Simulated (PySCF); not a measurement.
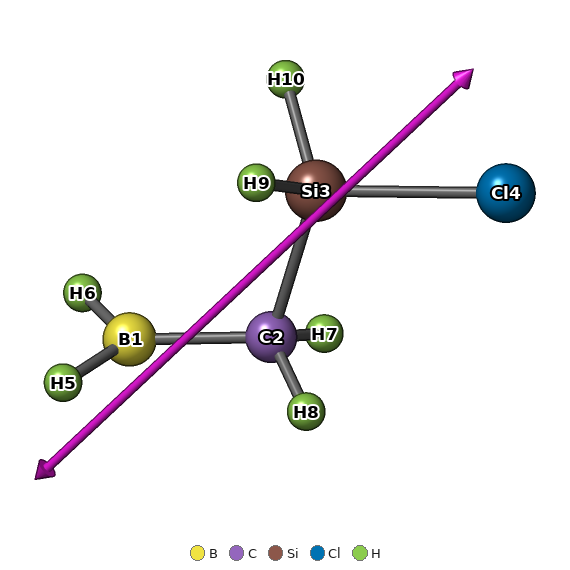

The double arrow shows the direction of the transition dipole to excited singlet state 3 (its length means nothing). The computed structure is the end point of a PBE0-D3(BJ)/def2-SVP optimisation. No frequency run is at hand to confirm it as a minimum. Level of theory: TDDFT LC-wPBE/def2-SVPD, vertical, gas phase, core orbitals frozen in the response (PySCF 2.14.0).

Question. Give its energy, strength and character.

Answer. 7.27 eV (171 nm), oscillator strength 0.055, of mixed character, with the largest part HOMO−3 → LUMO (weight 0.41); transition dipole 1.42 D.

Timing: the TDDFT LC-wPBE/def2-SVPD run behind this (10 atoms in its input) took 88 s on one thread of Arm Neoverse V1, with a peak memory of 0.65 GiB. The host was shared, so the time is rough.
